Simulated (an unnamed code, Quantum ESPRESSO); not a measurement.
# Charging Li(110), 5 layers, part 4 of 5

Aim: potential against charge for Li(110), 5 layers facing a metal electrode, and the capacitance that follows.

Quantum ESPRESSO 7.5; plane-wave DFT, PBE, GBRV ultrasoft pseudopotentials; geometry by the unnamed code with PAW datasets.

So far. Step 8 (Self-consistent run: charge 0.0517 e): The electrode's potential over the Fermi level goes from 4.865 to 6.700 eV, the far face's from 3.240 to 3.219 eV. Step 8 (Self-consistent run: charge 0.0517 e): Gauss's law asks for a slope of 180.95 q/A = 1.086 eV/Å in the gap; the run gives 1.081.

### Step 10. Ground state: constant Fermi level -3.5 eV

GC-SCF turns the question round: the Fermi level is set (gcscf_mu, against the electrode) and the charge is found.

mu0.in

```
&control
  prefix = 'mu0'
  outdir = './out'
  pseudo_dir = './pseudo'
  calculation = 'scf'
  tprnfor = .true.
/
&system
  ibrav = 0
  nat = 5
  ntyp = 1
  ecutwfc = 40
  ecutrho = 200
  occupations = 'smearing'
  smearing = 'mv'
  degauss = 0.02
  assume_isolated = 'esm'
  esm_bc = 'bc3'
  lgcscf = .true.
  gcscf_mu = -3.5
  gcscf_conv_thr = 0.001
/
&electrons
  conv_thr = 1e-09
  mixing_beta = 0.2
  electron_maxstep = 160
  mixing_mode = 'TF'
  diagonalization = 'rmm-davidson'
  diago_rmm_conv = .false.
  diago_full_acc = .true.
/
ATOMIC_SPECIES
  Li  6.9400  li_pbe_v1.4.uspp.F.UPF
CELL_PARAMETERS angstrom
  2.46780266630000 -1.74500000000000 0.00000000000000
  2.46780266630000 1.74500000000000 0.00000000000000
  0.00000000000000 0.00000000000000 24.87121066540000
ATOMIC_POSITIONS crystal
  Li  0.000000000000 0.000000000000 -0.093423532982
  Li  0.500000000000 0.500000000000 0.005799729518
  Li  0.000000000000 0.000000000000 0.105022992118
  Li  0.500000000000 0.500000000000 0.201368509784
  Li  0.000000000000 0.000000000000 0.294459182885
K_POINTS automatic
  8 8 1 0 0 0
```

On the command line:

```bash
$ OMP_NUM_THREADS=1 mpirun -n 2 pw.x -nk 2 -in mu0.in > mu0.out
```

Output:

```text
[banner, memory and clock lines left out]
Program PWSCF v.7.5 starts
[citation notice left out]

[...]
Message from routine iosys:
[...]
Message from routine setup:
[...]
bravais-lattice index     =            0
     lattice parameter (alat)  =       5.7116  a.u.
     unit-cell volume          =    1445.5376 (a.u.)^3
     number of atoms/cell      =            5
     number of atomic types    =            1
     number of electrons       =        15.00
     number of Kohn-Sham states=           12
     kinetic-energy cutoff     =      40.0000  Ry
     charge density cutoff     =     200.0000  Ry
     scf convergence threshold =      1.0E-09
     mixing beta               =       0.2000
     number of iterations used =            8  TF        mixing
     Exchange-correlation=  SLA  PW   PBX  PBC
                           (   1   4   3   4   0   0   0)

     Effective Screening Medium Method
     Boundary Conditions: Vacuum-Slab-Metal
     total charge in unit cell        =   0.0000
     grid points for fit at edges     =        4

     >>>>> Grand-Canonical SCF is activated <<<<<
     Initial Total Charge  =     0.000000 e
     Target Fermi Energy   =    -3.500000 eV
     Thr. of Fermi Energy  =     0.001000 eV
     Wave-shift of Kerker  =     0.400000 bohr^-1
     Wave-shift of Hartree =     1.500000 bohr^-1
     Mixing Rate of Fermi  =     0.050000

[...]
PseudoPot. # 1 for Li read from file:
     ./pseudo/li_pbe_v1.4.uspp.F.UPF
     Pseudo is Ultrasoft, Zval =  3.0
     Generated by new atomic code, or converted to UPF format
     Using radial grid of  751 points,  5 beta functions with:
                l(1) =   0
                l(2) =   0
                l(3) =   0
                l(4) =   1
                l(5) =   1
     Q(r) pseudized with 10 coefficients,  rinner =    1.150   1.150   1.150

     atomic species   valence    mass     pseudopotential
     Li                3.00     6.94000     Li( 1.00)

      4 Sym. Ops. (no inversion) found

[...]
number of k points=    21  Marzari-Vanderbilt smearing, width (Ry)=  0.0200
[...]
Dense  grid:    68917 G-vectors     FFT dimensions: (  25,  25, 216)

     Smooth grid:    49455 G-vectors     FFT dimensions: (  24,  24, 192)

     Initial potential from superposition of free atoms

     starting charge      12.7463, renormalised to      15.0000

     negative rho (up, down):  8.621E-05 0.000E+00
     Starting wfcs are   25 randomized atomic wfcs

     Self-consistent Calculation

     iteration #  1     ecut=    40.00 Ry     beta= 0.20
     Davidson diagonalization with overlap
     ethr =  1.00E-05,  avg # of iterations = 67.8

     negative rho (up, down):  6.905E-05 0.000E+00

     total energy              =     -72.70262783 Ry
     estimated scf accuracy    <       0.52725621 Ry

     total charge of GC-SCF    =       0.00270464 e
     the Fermi energy          =      -2.83876272 eV
                        (error :       0.66123728 eV)

     iteration #  2     ecut=    40.00 Ry     beta= 0.20
[...]
negative rho (up, down):  3.491E-04 0.000E+00

[...]
total energy              =     -72.25750070 Ry
     estimated scf accuracy    <       0.34073242 Ry

     total charge of GC-SCF    =       0.00823879 e
     the Fermi energy          =      -3.22172465 eV
                        (error :       0.27827535 eV)

     iteration #  3     ecut=    40.00 Ry     beta= 0.20
     RMM-DIIS diagonalization
     c_bands:  2 eigenvalues not converged
     c_bands:  2 eigenvalues not converged
     c_bands:  1 eigenvalues not converged
     c_bands:  1 eigenvalues not converged
[...]
negative rho (up, down):  3.290E-04 0.000E+00

[...]
total energy              =     -72.19520814 Ry
     estimated scf accuracy    <       0.07500717 Ry

     total charge of GC-SCF    =       0.01043744 e
     the Fermi energy          =      -2.09391065 eV
                        (error :       1.40608935 eV)

     iteration #  4     ecut=    40.00 Ry     beta= 0.20
     RMM-DIIS diagonalization
     c_bands:  1 eigenvalues not converged
     c_bands:  1 eigenvalues not converged
     c_bands:  1 eigenvalues not converged
[...]
negative rho (up, down):  3.382E-04 0.000E+00

[...]
total energy              =     -72.32397833 Ry
     estimated scf accuracy    <       0.00885940 Ry

     total charge of GC-SCF    =       0.00859378 e
     the Fermi energy          =      -3.87960439 eV
                        (error :       0.37960439 eV)

     iteration #  5     ecut=    40.00 Ry     beta= 0.20
[...]
negative rho (up, down):  3.475E-04 0.000E+00

[...]
total energy              =     -72.31998630 Ry
     estimated scf accuracy    <       0.00545675 Ry

     total charge of GC-SCF    =       0.00323925 e
     the Fermi energy          =      -3.69537875 eV
                        (error :       0.19537875 eV)

     iteration #  6     ecut=    40.00 Ry     beta= 0.20
     RMM-DIIS diagonalization
[...]
negative rho (up, down):  3.287E-04 0.000E+00

[...]
total energy              =     -72.31845556 Ry
     estimated scf accuracy    <       0.00119541 Ry

     total charge of GC-SCF    =       0.00441196 e
     the Fermi energy          =      -3.43645028 eV
                        (error :       0.06354972 eV)

[...]
iteration # 15     ecut=    40.00 Ry     beta= 0.20
[...]
c_bands:  1 eigenvalues not converged
[...]
negative rho (up, down):  9.200E-05 0.000E+00

[...]
total energy              =     -72.32180563 Ry
     estimated scf accuracy    <          6.3E-09 Ry

     total charge of GC-SCF    =       0.00504118 e
     the Fermi energy          =      -3.49911066 eV
                        (error :       0.00088934 eV)

     iteration # 16     ecut=    40.00 Ry     beta= 0.20
     RMM-DIIS diagonalization
[...]
negative rho (up, down):  4.605E-05 0.000E+00

[...]
total energy              =     -72.32180034 Ry
     estimated scf accuracy    <          5.7E-09 Ry

     total charge of GC-SCF    =       0.00507911 e
     the Fermi energy          =      -3.49915323 eV
                        (error :       0.00084677 eV)

     iteration # 17     ecut=    40.00 Ry     beta= 0.20
     RMM-DIIS diagonalization
     c_bands:  1 eigenvalues not converged
     c_bands:  1 eigenvalues not converged
[...]
negative rho (up, down):  4.263E-05 0.000E+00

[...]
total energy              =     -72.32179815 Ry
     estimated scf accuracy    <          1.9E-09 Ry

     total charge of GC-SCF    =       0.00507681 e
     the Fermi energy          =      -3.49975004 eV
                        (error :       0.00024996 eV)

     iteration # 18     ecut=    40.00 Ry     beta= 0.20
     RMM-DIIS diagonalization
     c_bands:  1 eigenvalues not converged
[...]
negative rho (up, down):  5.376E-06 0.000E+00

[...]
End of self-consistent calculation

          k = 0.0000 0.0000 0.0000 (  6185 PWs)   bands (ev):

   -50.5548 -50.4905 -50.1344 -50.0419 -50.0175  -6.9191  -6.5368  -5.7901
    -4.7794  -3.7133  -3.1395  -0.6980

          k = 0.0765 0.1083 0.0000 (  6201 PWs)   bands (ev):

   -50.5536 -50.4893 -50.1332 -50.0406 -50.0165  -6.7021  -6.3196  -5.5709
    -4.5529  -3.4613  -2.8552  -0.4501

[...]
the Fermi energy is    -3.4997 ev

!    total energy              =     -72.32177157 Ry
     estimated scf accuracy    <          6.5E-10 Ry

!    total charge of GC-SCF    =       0.00512156 e
     smearing contrib. (-TS)   =      -0.00052018 Ry
     internal energy E=F+TS    =     -72.32125139 Ry

     The total energy is F=E-TS. E is the sum of the following terms:
     one-electron contribution =   -2792.21379490 Ry
     hartree contribution      =    1387.56392673 Ry
     xc contribution           =     -16.81756307 Ry
     ewald contribution        =    1349.14749735 Ry
     pot.stat. contrib. (-muN) =      -0.00131750 Ry

     convergence has been achieved in  18 iterations

     Forces acting on atoms (cartesian axes, Ry/au):

     atom    1 type  1   force =     0.00000000    0.00000000    0.00357851
     atom    2 type  1   force =     0.00000000    0.00000000   -0.00217416
     atom    3 type  1   force =     0.00000000    0.00000000   -0.00166024
     atom    4 type  1   force =     0.00000000    0.00000000    0.00021174
     atom    5 type  1   force =     0.00000000    0.00000000    0.00000239

     Total force =     0.004509     Total SCF correction =     0.000054

[...]
```

Numbers from this step:

```
Fermi energy                                                   : -3.500 eV
charge found by GC-SCF                                         : 0.005122 e
vacuum line at the lower end of the cell, over the Fermi level : 3.254 eV
slope of the potential above                                   : 0.1109 eV/Å
vacuum line at the upper end of the cell, over the Fermi level : 3.501 eV
```

The potential energy, planar mean oscillates, so the rows of the table below give means over windows of 2.42 Å about each position, cut where the curve ends. Its maxima inside the range that stand out by 2 % of the span (Å: eV): -1.1: 1.83, 1.4: 1.89, 3.8: 1.76, 6.2: 1.54. Its minima: -2.4: -2.73, 0.1: -2.45, 2.6: -2.35, 5.1: -2.33, 7.4: -2.67.

Electrostatic potential energy of an electron; zero at the Fermi level. Potential energy, planar mean against z; means over each step:

```csv
z (Å),"potential energy, planar mean (eV)"
-11.23,3.25
-8.81,3.25
-6.39,3.23
-3.97,1.98
-1.55,-0.277
0.87,-0.148
3.29,-0.195
5.71,-0.361
8.13,0.107
10.55,3.24
```

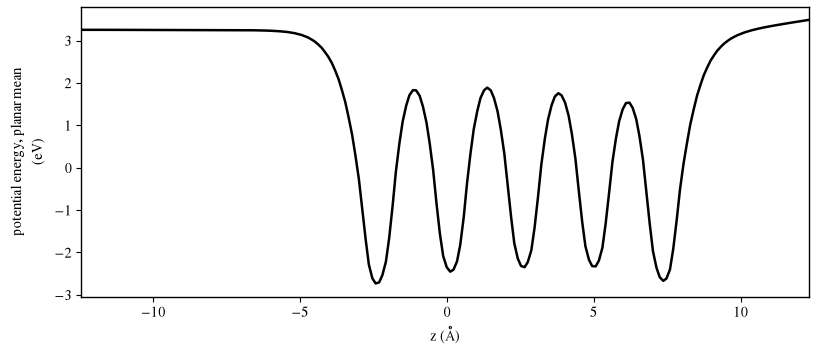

Potential energy, planar mean against z.

Gauss's law asks for a slope of 180.95 q/A = 0.108 eV/Å in the gap; the run gives 0.111.

### Step 11. Ground state: constant Fermi level -6.0 eV

mu1.in, as its differences from the input of step 10:

```diff
@@ -1,3 +1,3 @@
 &control
-  prefix = 'mu0'
+  prefix = 'mu1'
   outdir = './out'
@@ -19,3 +19,3 @@
   lgcscf = .true.
-  gcscf_mu = -3.5
+  gcscf_mu = -6.0
   gcscf_conv_thr = 0.001
```

On the command line:

```bash
$ OMP_NUM_THREADS=1 mpirun -n 2 pw.x -nk 2 -in mu1.in > mu1.out
```

Output:

```text
[banner, memory and clock lines left out]
Program PWSCF v.7.5 starts
[...]
Message from routine iosys:
[...]
Message from routine setup:
[...]
number of electrons       =        15.00
     number of Kohn-Sham states=           12
     kinetic-energy cutoff     =      40.0000  Ry
     charge density cutoff     =     200.0000  Ry
[...]
number of k points=    21  Marzari-Vanderbilt smearing, width (Ry)=  0.0200
[...]
Dense  grid:    68917 G-vectors     FFT dimensions: (  25,  25, 216)
[...]
negative rho (up, down):  8.621E-05 0.000E+00
     Starting wfcs are   25 randomized atomic wfcs
[...]
negative rho (up, down):  6.325E-05 0.000E+00
[...]
estimated scf accuracy    <       0.52602939 Ry
[...]
the Fermi energy          =      -2.96376272 eV
[...]
negative rho (up, down):  5.736E-04 0.000E+00
[...]
estimated scf accuracy    <       0.34995781 Ry
[...]
the Fermi energy          =      -5.08101373 eV
[...]
negative rho (up, down):  8.238E-04 0.000E+00
[...]
estimated scf accuracy    <       0.20012731 Ry
[...]
the Fermi energy          =      -2.81225003 eV
[...]
negative rho (up, down):  7.051E-04 0.000E+00
[...]
estimated scf accuracy    <       0.05366574 Ry
[...]
the Fermi energy          =      -5.73655300 eV
[...]
negative rho (up, down):  4.611E-04 0.000E+00
[...]
estimated scf accuracy    <       0.01661159 Ry
[...]
the Fermi energy          =      -6.33711620 eV
[...]
negative rho (up, down):  3.050E-04 0.000E+00
[...]
estimated scf accuracy    <       0.00548353 Ry
[...]
the Fermi energy          =      -5.78710090 eV
[...]
negative rho (up, down):  4.700E-04 0.000E+00
[...]
estimated scf accuracy    <       0.01945285 Ry
[...]
the Fermi energy          =      -6.42878011 eV
[...]
negative rho (up, down):  4.963E-04 0.000E+00
[...]
estimated scf accuracy    <       0.00091818 Ry
[...]
the Fermi energy          =      -5.53914602 eV
[...]
negative rho (up, down):  4.263E-04 0.000E+00
[...]
estimated scf accuracy    <       0.00150791 Ry
[...]
the Fermi energy          =      -5.48459851 eV
[...]
negative rho (up, down):  3.107E-04 0.000E+00
[...]
estimated scf accuracy    <       0.00062014 Ry
[...]
the Fermi energy          =      -5.63596584 eV
[...]
negative rho (up, down):  2.466E-04 0.000E+00
[...]
estimated scf accuracy    <       0.00008807 Ry
[...]
the Fermi energy          =      -5.85209589 eV
[...]
negative rho (up, down):  1.046E-04 0.000E+00
[...]
estimated scf accuracy    <       0.00008720 Ry
[...]
the Fermi energy          =      -5.87419956 eV
[...]
negative rho (up, down):  8.861E-05 0.000E+00
[...]
estimated scf accuracy    <       0.00000517 Ry
[...]
the Fermi energy          =      -5.96052631 eV
[...]
negative rho (up, down):  9.124E-06 0.000E+00
[...]
estimated scf accuracy    <       0.00000710 Ry
[...]
the Fermi energy          =      -5.95462651 eV
[...]
negative rho (up, down):  2.843E-06 0.000E+00
[...]
estimated scf accuracy    <       0.00000352 Ry
[...]
the Fermi energy          =      -5.97522545 eV
[...]
negative rho (up, down):  1.017E-08 0.000E+00
[...]
estimated scf accuracy    <       0.00000060 Ry
[...]
the Fermi energy          =      -5.97052624 eV
[...]
estimated scf accuracy    <       0.00000020 Ry
[...]
the Fermi energy          =      -5.98592306 eV
[...]
estimated scf accuracy    <       0.00000009 Ry
[...]
the Fermi energy          =      -5.99087364 eV
[...]
estimated scf accuracy    <       0.00000007 Ry
[...]
the Fermi energy          =      -5.99659812 eV
[...]
estimated scf accuracy    <       0.00000003 Ry
[...]
the Fermi energy          =      -5.99854217 eV
[...]
estimated scf accuracy    <       0.00000002 Ry
[...]
the Fermi energy          =      -5.99806936 eV
[...]
estimated scf accuracy    <          8.6E-09 Ry
[...]
the Fermi energy          =      -5.99914945 eV
[...]
negative rho (up, down):  7.694E-08 0.000E+00
[...]
estimated scf accuracy    <          6.5E-09 Ry
[...]
the Fermi energy          =      -5.99935884 eV
[...]
negative rho (up, down):  2.737E-07 0.000E+00
[...]
estimated scf accuracy    <          2.0E-09 Ry
[...]
the Fermi energy          =      -5.99996309 eV
[...]
negative rho (up, down):  1.201E-06 0.000E+00
[...]
estimated scf accuracy    <          1.3E-09 Ry
[...]
the Fermi energy          =      -5.99983817 eV
[...]
negative rho (up, down):  8.978E-06 0.000E+00
[...]
the Fermi energy is    -6.0000 ev
!    total energy              =     -72.32566902 Ry
     estimated scf accuracy    <          5.9E-10 Ry
!    total charge of GC-SCF    =       0.04198553 e
     smearing contrib. (-TS)   =      -0.00036043 Ry
     internal energy E=F+TS    =     -72.32530859 Ry
[...]
one-electron contribution =   -2789.45005033 Ry
     hartree contribution      =    1384.80353855 Ry
     xc contribution           =     -16.80777888 Ry
     ewald contribution        =    1349.14749735 Ry
[...]
convergence has been achieved in  26 iterations
[...]
Total force =     0.004719     Total SCF correction =     0.000124
[...]
```

Numbers from this step:

| Quantity | Value |
| --- | --- |
| Fermi energy | -6 eV |
| charge found by GC-SCF | 0.04199 e |
| vacuum line at the lower end of the cell, over the Fermi level | 3.218 eV |
| slope of the potential above | 0.8784 eV/Å |
| vacuum line at the upper end of the cell, over the Fermi level | 5.998 eV |

Gauss's law asks for a slope of 180.95 q/A = 0.882 eV/Å in the gap; the run gives 0.878.

(Part 4 of 5 ends here.)

[Logs are printed without paths, hosts, clocks, repeated set-up lines and the standing remarks that a program may print on its own settings, such as how far it seeks lower states.]

[Hosts, paths, dates, database ids (printed as entryN), source tags and the programs' standing remarks are cut or masked in the printed files.]

[Maps of the electrostatic potential energy from the unnamed code leave out the sawtooth potential of an applied field or a dipole correction, so their vacuum need not be flat; planar profiles and work functions include it.]
